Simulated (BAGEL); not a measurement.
# C2H2BF+ (SMILES [CH+]=[C]BF), step by step

We compute a geometry optimisation (UHF/ANO-RCC-MB), then a structure relaxation (UHF/ANO-RCC-VDZ), then a structure relaxation (UHF/ANO-RCC-VDZP), then a geometry optimisation (UHF/ANO-RCC-VTZP) of C2H2BF+. 

The results are computed with BAGEL 1.2.2.

1 further run of the same task is left out (set aside as unsound or not needed).

**1. The system as given**

C2H2BF+ has 6 atoms, charge +1, and is taken as a doublet. SMILES: `[CH+]=[C]BF`. Geometry: relaxed at GFN2-xTB. The run starts from this shape.

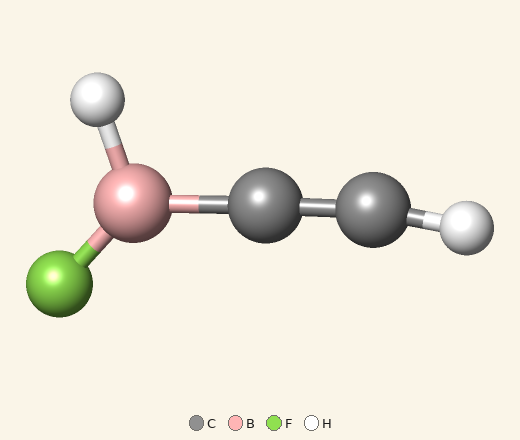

Viewed from a chosen angle; carbon grey, boron pink, fluorine green, hydrogen white.

**2. A geometry optimisation at UHF/ANO-RCC-MB (DKH2, density fitting with tzvpp-jkfit, property bond length) (run 1)**

Input file hf.json:

```json
{ "bagel": [

{
  "title": "molecule",
  "basis": "ano-rcc-mb.json",
  "df_basis": "tzvpp-jkfit",
  "angstrom": true,
  "dkh": true,
  "geometry": [
    { "atom": "C", "xyz": [   -0.487740,    0.880300,   -1.230320 ] },
    { "atom": "C", "xyz": [   -0.112030,    0.212570,   -0.284970 ] },
    { "atom": "B", "xyz": [    0.331970,   -0.634170,    0.866950 ] },
    { "atom": "F", "xyz": [    0.028170,   -1.802160,    1.248600 ] },
    { "atom": "H", "xyz": [   -0.908920,    1.338300,   -2.097670 ] },
    { "atom": "H", "xyz": [    1.148550,    0.005160,    1.497400 ] }
  ]
},
{
  "title": "optimize",
  "internal": false,
  "maxiter": 40,
  "method": [
    { "title": "uhf", "charge": 1, "nopen": 1 }
  ]
}

]}
```

The basis set ANO-RCC-MB is read from a file made from the Basis Set Exchange's data (not shown).

Command:

```bash
$ BAGEL_NUM_THREADS=1 BAGEL hf.json > hf.out
```

What it wrote:

```text
* using 1 threads per process

  ===============================================================
  ===============================================================

  *** Geometry ***

[... 32 lines left out ...]
    * SCF iteration converged.
[... 3 lines left out ...]
    * Permanent dipole moment:
[... 4 lines left out ...]
  === Convergence status ===
[... 1 line left out ...]
                         Maximum     Tolerance   Converged?
[... 13 lines left out ...]
  *** Geometry ***

  { "atom" : "C", "xyz" : [     -0.970480,      1.807902,     -2.486087 ] },
  { "atom" : "C", "xyz" : [     -0.156329,      0.469375,     -0.509677 ] },
  { "atom" : "B", "xyz" : [      0.917511,     -1.174374,      2.032616 ] },
  { "atom" : "F", "xyz" : [     -0.152969,     -3.596500,      2.182738 ] },
  { "atom" : "H", "xyz" : [     -1.690921,      2.973773,     -4.226807 ] },
  { "atom" : "H", "xyz" : [      2.509139,     -0.109279,      3.505526 ] },

    * METHOD: OPTIMIZE                            83.61

  ===============================================================
```

Run time: 84 s. Hardware: 1 thread of Arm Neoverse V1, shared host; peak memory 0.085 GiB.

The path in brief:

| step | energy from the first frame kept (eV) | largest force (eV/Å) |
| --- | --- | --- |
| 0 | 0.0000 | 7.9830 |
| 1 | -0.6857 | 5.6709 |
| 2 | -1.3185 | 4.0833 |
| 3 | 0.2111 | 13.0919 |
| 4 | -1.3069 | 4.0097 |
| 5 | -1.7556 | 1.6200 |
| 6 | -1.8385 | 0.6194 |
| 7 | -1.8543 | 0.4876 |
| 8 | -1.8850 | 0.6280 |
| 9 | -1.9194 | 0.3104 |
| 10 | -1.9231 | 0.2949 |
| 11 | -1.8563 | 1.0246 |
| 12 | -1.9321 | 0.2442 |
| 13 | -1.9329 | 0.0913 |
| 14 | -1.9335 | 0.0904 |
| 15 | -1.9329 | 0.2490 |
| 16 | -1.9354 | 0.1288 |
| 17 | -1.9358 | 0.0806 |
| 18 | -1.9365 | 0.0761 |
| 19 | -1.9367 | 0.0892 |
| 20 | -1.9400 | 0.1277 |
| 21 | -1.9402 | 0.0478 |
| 22 | -1.9403 | 0.0317 |
| 23 | -1.9403 | 0.0220 |
| 24 | -1.9404 | 0.0166 |

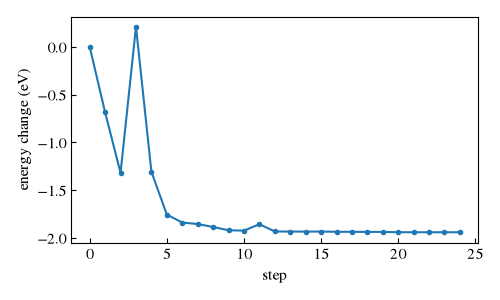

Energy along the run.

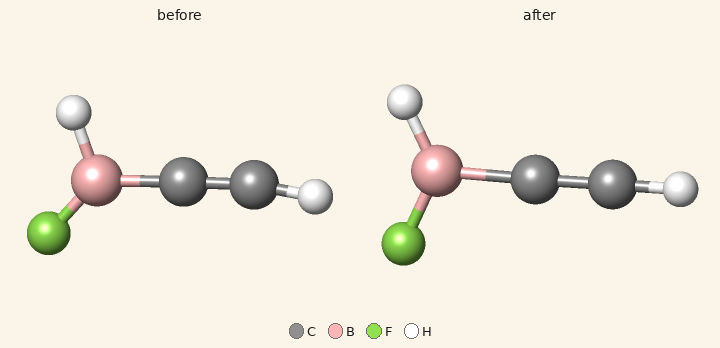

Before and after, at one scale.

After the run. Bond lengths: C1–C2 1.335 Å, C2–B3 1.700 Å, B3–F4 1.404 Å, C1–H5 1.172 Å, B3–H6 1.279 Å. Angles: C1–C2–B3 178.7°, C2–B3–F4 112.2°, C2–C1–H5 179.7°, C2–B3–H6 118.5°, F4–B3–H6 129.3°.

**3. A structure relaxation at UHF/ANO-RCC-VDZ (DKH2, density fitting with tzvpp-jkfit, property bond length) (run 2)**

Input file input.json:

```json
{ "bagel" : [

{
  "title" : "molecule",
  "basis" : "ano-rcc-vdz.json",
  "df_basis" : "tzvpp-jkfit",
  "angstrom" : true,
  "dkh" : true,
  "geometry" : [
    { "atom" : "C", "xyz" : [   -0.487740,    0.880300,   -1.230320 ] },
    { "atom" : "C", "xyz" : [   -0.112030,    0.212570,   -0.284970 ] },
    { "atom" : "B", "xyz" : [    0.331970,   -0.634170,    0.866950 ] },
    { "atom" : "F", "xyz" : [    0.028170,   -1.802160,    1.248600 ] },
    { "atom" : "H", "xyz" : [   -0.908920,    1.338300,   -2.097670 ] },
    { "atom" : "H", "xyz" : [    1.148550,    0.005160,    1.497400 ] }
  ]
},
{
  "title" : "optimize",
  "internal" : false,
  "maxiter" : 40,
  "method" : [
    {
      "title" : "uhf",
      "charge" : 1,
      "nopen" : 1
    }
  ]
}

]}
```

The basis set ANO-RCC-VDZ is read from a file made from the Basis Set Exchange's data (not shown).

Command:

```bash
$ BAGEL_NUM_THREADS=1 BAGEL input.json > input.out
```

What it wrote:

```text
* using 1 threads per process

  ===============================================================
  ===============================================================

  *** Geometry ***

[... 32 lines left out ...]
    * SCF iteration converged.
[... 3 lines left out ...]
    * Permanent dipole moment:
[... 4 lines left out ...]
  === Convergence status ===
[... 1 line left out ...]
                         Maximum     Tolerance   Converged?
[... 13 lines left out ...]
  *** Geometry ***

  { "atom" : "C", "xyz" : [     -0.923687,      1.669421,     -2.331547 ] },
  { "atom" : "C", "xyz" : [     -0.173364,      0.403777,     -0.488757 ] },
  { "atom" : "B", "xyz" : [      0.839285,     -1.148560,      1.894492 ] },
  { "atom" : "F", "xyz" : [     -0.121895,     -3.439284,      2.137981 ] },
  { "atom" : "H", "xyz" : [     -1.572621,      2.752248,     -3.919178 ] },
  { "atom" : "H", "xyz" : [      2.323754,     -0.207301,      3.238566 ] },

    * METHOD: OPTIMIZE                            70.83

  ===============================================================
```

Run time: 71 s. Hardware: 1 thread of Arm Neoverse V1, shared host; peak memory 0.085 GiB.

The path in brief:

| step | energy from the first frame kept (eV) | largest force (eV/Å) |
| --- | --- | --- |
| 0 | 0.0000 | 4.2418 |
| 1 | -0.1728 | 2.7455 |
| 2 | -0.2681 | 1.5664 |
| 3 | -0.3319 | 1.2055 |
| 4 | -0.3862 | 0.5063 |
| 5 | -0.4042 | 0.4710 |
| 6 | -0.4285 | 0.8362 |
| 7 | -0.4383 | 0.3186 |
| 8 | -0.4429 | 0.1558 |
| 9 | -0.4433 | 0.1280 |
| 10 | -0.4438 | 0.1904 |
| 11 | -0.4445 | 0.0714 |
| 12 | -0.3311 | 1.9905 |
| 13 | -0.4439 | 0.0967 |
| 14 | -0.4453 | 0.1010 |
| 15 | -0.4458 | 0.1051 |
| 16 | -0.4490 | 0.0879 |
| 17 | -0.4492 | 0.0198 |
| 18 | -0.4492 | 0.0108 |

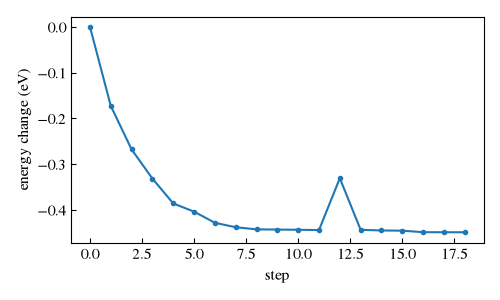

Energy along the run.

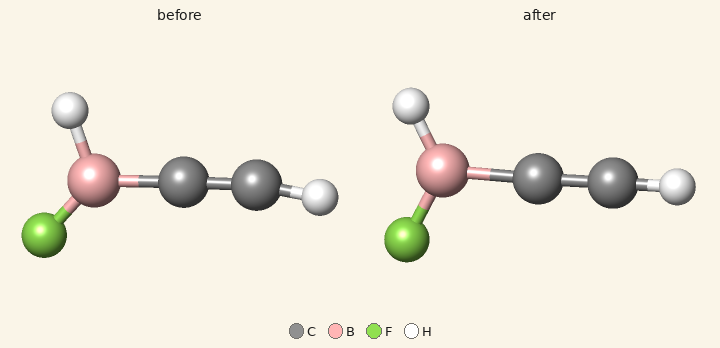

Before and after, at one scale.

After the run. Bond lengths: C1–C2 1.248 Å, C2–B3 1.598 Å, B3–F4 1.321 Å, C1–H5 1.073 Å, B3–H6 1.171 Å. Angles: C1–C2–B3 178.3°, C2–B3–F4 114.8°, C2–C1–H5 179.8°, C2–B3–H6 119.1°, F4–B3–H6 126.1°.

**4. A geometry optimisation at UHF/ANO-RCC-VDZP (DKH2, density fitting with tzvpp-jkfit, property bond length) (run 3)**

Input file hf.json:

```json
{ "bagel" : [

{
  "title" : "molecule",
  "basis" : "ano-rcc-vdzp.json",
  "df_basis" : "tzvpp-jkfit",
  "angstrom" : true,
  "dkh" : true,
  "geometry" : [
    { "atom" : "C", "xyz" : [   -0.487740,    0.880300,   -1.230320 ] },
    { "atom" : "C", "xyz" : [   -0.112030,    0.212570,   -0.284970 ] },
    { "atom" : "B", "xyz" : [    0.331970,   -0.634170,    0.866950 ] },
    { "atom" : "F", "xyz" : [    0.028170,   -1.802160,    1.248600 ] },
    { "atom" : "H", "xyz" : [   -0.908920,    1.338300,   -2.097670 ] },
    { "atom" : "H", "xyz" : [    1.148550,    0.005160,    1.497400 ] }
  ]
},
{
  "title" : "optimize",
  "internal" : false,
  "maxiter" : 40,
  "method" : [
    {
      "title" : "uhf",
      "charge" : 1,
      "nopen" : 1
    }
  ]
}

]}
```

The basis set ANO-RCC-VDZP is read from a file made from the Basis Set Exchange's data (not shown).

Command:

```bash
$ BAGEL_NUM_THREADS=1 BAGEL hf.json > hf.out
```

What it wrote:

```text
* using 1 threads per process

  ===============================================================
  ===============================================================

  *** Geometry ***

[... 32 lines left out ...]
    * SCF iteration converged.
[... 3 lines left out ...]
    * Permanent dipole moment:
[... 4 lines left out ...]
  === Convergence status ===
[... 1 line left out ...]
                         Maximum     Tolerance   Converged?
[... 13 lines left out ...]
  *** Geometry ***

  { "atom" : "C", "xyz" : [     -0.920592,      1.660263,     -2.321326 ] },
  { "atom" : "C", "xyz" : [     -0.195460,      0.383350,     -0.504639 ] },
  { "atom" : "B", "xyz" : [      0.818469,     -1.179362,      1.899276 ] },
  { "atom" : "F", "xyz" : [     -0.096300,     -3.408433,      2.138549 ] },
  { "atom" : "H", "xyz" : [     -1.554438,      2.759610,     -3.894997 ] },
  { "atom" : "H", "xyz" : [      2.293295,     -0.160791,      3.219320 ] },

    * METHOD: OPTIMIZE                           158.94

  ===============================================================
```

Run time: 2.7 min. Hardware: 1 thread of Arm Neoverse V1, shared host; peak memory 0.12 GiB.

Step by step:

| step | energy from the first frame kept (eV) | largest force (eV/Å) |
| --- | --- | --- |
| 0 | 0.0000 | 3.5605 |
| 1 | -0.1402 | 2.1678 |
| 2 | 0.9109 | 10.2720 |
| 3 | -0.2238 | 1.1280 |
| 4 | -0.2843 | 1.0306 |
| 5 | -0.3142 | 1.4941 |
| 6 | -0.3409 | 0.4972 |
| 7 | -0.2443 | 1.6566 |
| 8 | -0.3655 | 0.3127 |
| 9 | -0.3744 | 0.2973 |
| 10 | -0.3761 | 0.0699 |
| 11 | -0.3763 | 0.0498 |
| 12 | -0.3770 | 0.1637 |
| 13 | -0.3774 | 0.1174 |
| 14 | -0.3782 | 0.0903 |
| 15 | -0.3786 | 0.0876 |
| 16 | -0.3796 | 0.0440 |
| 17 | -0.3797 | 0.0388 |
| 18 | -0.3800 | 0.0356 |
| 19 | -0.3800 | 0.0098 |

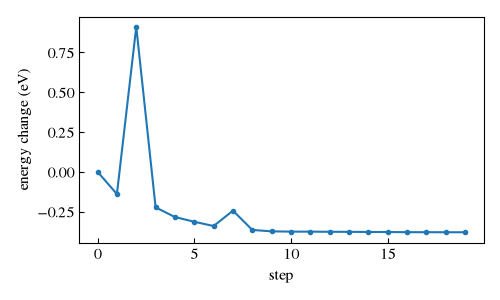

Energy along the run.

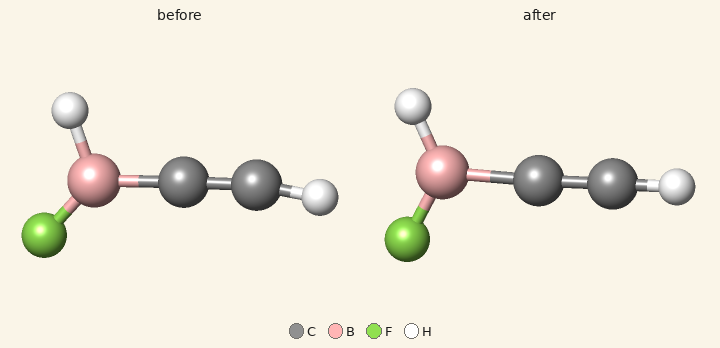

Before and after, at one scale.

After the run. Bond lengths: C1–C2 1.236 Å, C2–B3 1.609 Å, B3–F4 1.281 Å, C1–H5 1.070 Å, B3–H6 1.178 Å. Angles: C1–C2–B3 177.6°, C2–B3–F4 115.2°, C2–C1–H5 179.8°, C2–B3–H6 117.0°, F4–B3–H6 127.8°.

**5. A geometry optimisation at UHF/ANO-RCC-VTZP (DKH2, density fitting with tzvpp-jkfit, property bond length) (run 4)**

Input file hf.json:

```json
{ "bagel": [

{
  "title": "molecule",
  "basis": "ano-rcc-vtzp.json",
  "df_basis": "tzvpp-jkfit",
  "angstrom": true,
  "dkh": true,
  "geometry": [
    { "atom": "C", "xyz": [      -0.487740,       0.880300,      -1.230320 ] },
    { "atom": "C", "xyz": [      -0.112030,       0.212570,      -0.284970 ] },
    { "atom": "B", "xyz": [       0.331970,      -0.634170,       0.866950 ] },
    { "atom": "F", "xyz": [       0.028170,      -1.802160,       1.248600 ] },
    { "atom": "H", "xyz": [      -0.908920,       1.338300,      -2.097670 ] },
    { "atom": "H", "xyz": [       1.148550,       0.005160,       1.497400 ] }
  ]
},

{
  "title": "optimize",
  "internal": false,
  "maxiter": 40,
  "method": [
    {
      "title": "uhf",
      "charge": 1,
      "nopen": 1
    }
  ]
}

]}
```

The basis set ANO-RCC-VTZP is read from a file made from the Basis Set Exchange's data (not shown).

Command:

```bash
$ BAGEL_NUM_THREADS=1 BAGEL hf.json > hf.out
```

What it wrote:

```text
* using 1 threads per process

  ===============================================================
  ===============================================================

  *** Geometry ***

[... 32 lines left out ...]
    * SCF iteration converged.
[... 3 lines left out ...]
    * Permanent dipole moment:
[... 4 lines left out ...]
  === Convergence status ===
[... 1 line left out ...]
                         Maximum     Tolerance   Converged?
[... 13 lines left out ...]
  *** Geometry ***

  { "atom" : "C", "xyz" : [     -0.920013,      1.658547,     -2.319411 ] },
  { "atom" : "C", "xyz" : [     -0.196421,      0.385750,     -0.507517 ] },
  { "atom" : "B", "xyz" : [      0.824842,     -1.192284,      1.903554 ] },
  { "atom" : "F", "xyz" : [     -0.100388,     -3.397763,      2.135922 ] },
  { "atom" : "H", "xyz" : [     -1.554903,      2.754590,     -3.890526 ] },
  { "atom" : "H", "xyz" : [      2.300980,     -0.191301,      3.222882 ] },

    * METHOD: OPTIMIZE                           370.52

  ===============================================================
```

Wall time 6.2 min (1 thread of Arm Neoverse V1, shared host); peak memory 0.33 GiB.

Step by step:

```csv
step,energy from the first frame kept (eV),largest force (eV/Å)
0,0.0000,3.7204
1,-0.1521,2.1913
2,-0.1234,6.1476
3,-0.2869,1.5097
4,-0.3155,0.6011
5,-0.3083,0.8182
6,-0.3489,0.4971
7,-0.3716,0.6807
8,-0.3786,0.4295
9,-0.3886,0.0681
10,-0.3887,0.0676
11,-0.3604,0.7495
12,-0.3896,0.0982
13,-0.3898,0.0636
14,-0.3908,0.1416
15,-0.3921,0.1796
16,-0.3924,0.0596
17,-0.3924,0.1798
18,-0.3930,0.0577
19,-0.3931,0.0274
20,-0.3931,0.0221
```

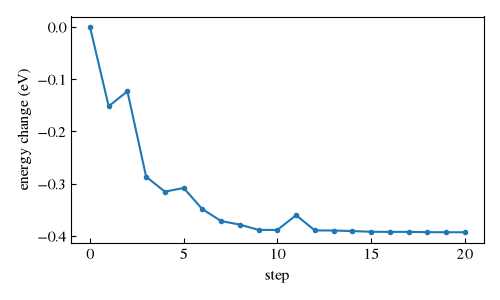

Energy along the run.

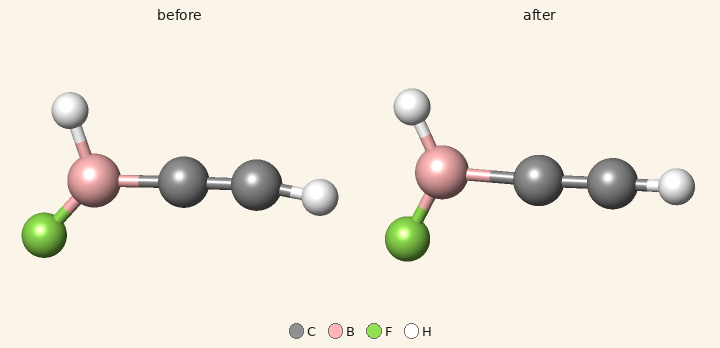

Before and after, at one scale.

After the run. Bond lengths: C1–C2 1.233 Å, C2–B3 1.618 Å, B3–F4 1.272 Å, C1–H5 1.068 Å, B3–H6 1.174 Å. Angles: C1–C2–B3 177.7°, C2–B3–F4 114.9°, C2–C1–H5 179.7°, C2–B3–H6 117.3°, F4–B3–H6 127.8°.

**6. All runs side by side**

| run | level | energy (Eh) | wall time |
| --- | --- | --- | --- |
| 1 | UHF/ANO-RCC-MB (DKH2, density fitting with tzvpp-jkfit, property bond length) | -200.585181 | 84 s |
| 2 | UHF/ANO-RCC-VDZ (DKH2, density fitting with tzvpp-jkfit, property bond length) | -200.767102 | 71 s |
| 3 | UHF/ANO-RCC-VDZP (DKH2, density fitting with tzvpp-jkfit, property bond length) | -200.859199 | 2.7 min |
| 4 | UHF/ANO-RCC-VTZP (DKH2, density fitting with tzvpp-jkfit, property bond length) | -200.880174 | 6.2 min |

Convergence of the total energy of doublet C2H2BF+ with the basis set, against the last point:

| basis set | from the last (mEh) | wall time |
| --- | --- | --- |
| ANO-RCC-MB | +294.993 | 84 s |
| ANO-RCC-VDZ | +113.072 | 71 s |
| ANO-RCC-VDZP | +20.975 | 2.7 min |
| ANO-RCC-VTZP | +0.000 | 6.2 min |

**7. Outcome**

| quantity | value |
| --- | --- |
| run 4, UHF/ANO-RCC-VTZP: total energy at the end | -200.88017 Eh |

**Reading.** In run 1 the basis is minimal, so the values are rough. All runs together took 11 min, the longest 6.2 min.
